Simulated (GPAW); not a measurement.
# Au(100): dipole along the normal against field, fitted and tested on a withheld row

System: Au(100), 8 Au in the cell. Cell as run: a = 2.885, b = 2.885, c = 30.280 Å, angles 90.0, 90.0, 90.0°, 8 atoms. From the study “Screening of a field by a 8-layer slab of Au(100)”.

Method: GPAW, PAW setups; slab in vacuum, relaxation; induced dipole against applied field (GPAW 26.7.0). Settings shared by all rows: cutoff 400 eV. The two faces differ by 0.051 eV, the step that the slab's dipole makes (e p/(ε0 A) gives 0.066 eV), so the dipole layer is needed. The lowest atoms were held at bulk positions, which alone makes the faces unlike. The in-plane lattice was kept as typed, which isn't the functional's own and leaves some strain; spin-orbit coupling and temperature are left out.

Computed values, one withheld:

```
field (V/Å)  dipole along the normal (e·Å)
       -0.2                        -0.1646
       -0.1                        -0.0835
      -0.05                        -0.0429
          0                        -0.0030
       0.05                         0.0382
        0.1                              ?
        0.2                         0.1599
        0.3                         0.2410
```

**Question.** Fit the rows given and predict the dipole along the normal at field = 0.1 V/Å.

**Law.** In a weak field the induced dipole is proportional to the field, so the points should lie on a straight line whose intercept is the permanent dipole. In symbols, p = c0 + c1 F, with dipole along the normal in e·Å.

**Fit.** Least squares on 7 rows: the means are 0.0285714 for F and 0.0207286 for the value; the sums about the means are Sxx = 0.179286 and Sxy = 0.145459. So c1 = Sxy/Sxx = 0.811327 and c0 = 0.0207286 − c1 × 0.0285714 = -0.0024522.

| field (V/Å) | computed | fit | computed − fit |
| --- | --- | --- | --- |
| -0.2 | -0.1646 | -0.16472 | 0.00012 |
| -0.1 | -0.0835 | -0.08358 | 0.00008 |
| -0.05 | -0.0429 | -0.04302 | 0.00012 |
| 0 | -0.0030 | -0.00245 | -0.00055 |
| 0.05 | 0.0382 | 0.03811 | 0.00009 |
| 0.2 | 0.1599 | 0.15981 | 0.00009 |
| 0.3 | 0.2410 | 0.24095 | 0.00005 |

The slope, 0.811 e Å²/V, is the response of the cell; times 14.40 eV Å it is a polarisability volume α of 11.7 Å³. Over the cell's area of 8.323 Å², 4πα/A = 17.6 Å, which in a slab model is d (1 − 1/ε).

**Prediction.** At field = 0.1 V/Å the law predicts 0.07868 e·Å. The computed value is 0.0788 e·Å, 0.00012 above the prediction (0.2 % of it). The row lies between fitted rows, so this is an interpolation. The miss is smaller than the rms residual of the fit, 0.00022.

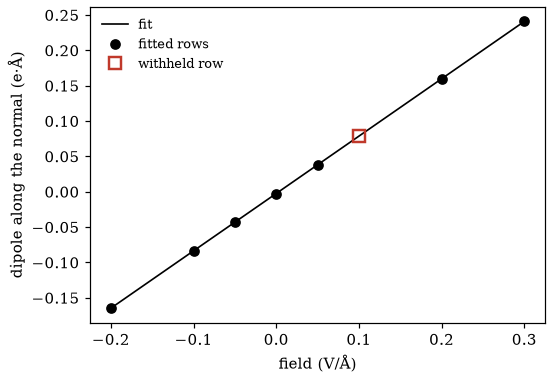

The rows, the fitted law and the withheld row.

Wall times in the study that this comes from, which may hold more runs than are used here (GPAW, whole script, PBE, Au, 8 atoms, k-mesh 11×11, cutoff 400 eV): 8 runs, 6.3 to 39 min each, on 1 thread of Arm Neoverse V2, shared host.

[Logs are printed without paths, hosts, clocks, repeated set-up lines and the standing remarks that a program may print on its own settings, such as how far it seeks lower states.]

[Hosts, paths, dates, database ids (printed as entryN), source tags and the programs' standing remarks are cut or masked in the printed files.]
